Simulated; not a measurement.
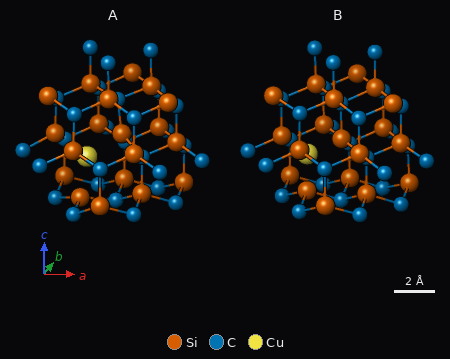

Two geometries of a defect cell of composition Si96C95Cu (cell charge +1), drawn at one scale. One is the start of a relaxation, the other its converged end. A ball-and-stick model of the atoms within 5.0 Å of the atom that moves most (axes of the cell of the calculation (origin shifted)), seen slightly off an axis.

The calculation used DFT, PBEsol, PAW, plane waves. (plane-wave cutoff 420 eV; k-point mesh 1 × 1 × 1; mesh shifted by (0.25, 0.25, 0.25); no spin polarisation; atoms relaxed in a fixed cell; force threshold 0.03 eV/Å; at most 80 steps)

Which one is relaxed?

Answer. Structure A is the relaxed one. A Si atom moves most: 0.38 Å roughly along [2 1 2]. By element the largest moves are Si 0.38 Å, Cu 0.28 Å, C 0.22 Å. The cell stays as it was. Some distances before and after: Si–Si 3.078 → 3.535 Å, Si–Si 3.071 → 3.514 Å, Cu–Si 1.873 → 2.215 Å, Si–Si 3.073 → 3.410 Å. Bond angles that change, for instance: C–Si–C 110.1° → 120.8°, C–Si–C 112.2° → 121.6°, Si–C–Si 107.4° → 98.4°. After 9 geometry steps the energy has fallen by 7.373 eV per cell of the calculation. The largest force component goes from 7.8 to 0.029 eV/Å. Cost: 31 s on 1 × NVIDIA GB300 Max-Q with 8 threads of Arm Neoverse-V2, peak memory 2.6 GiB.

Limits of the set-up: the cell is charged, on a uniform background, and energies carry no finite-size correction.
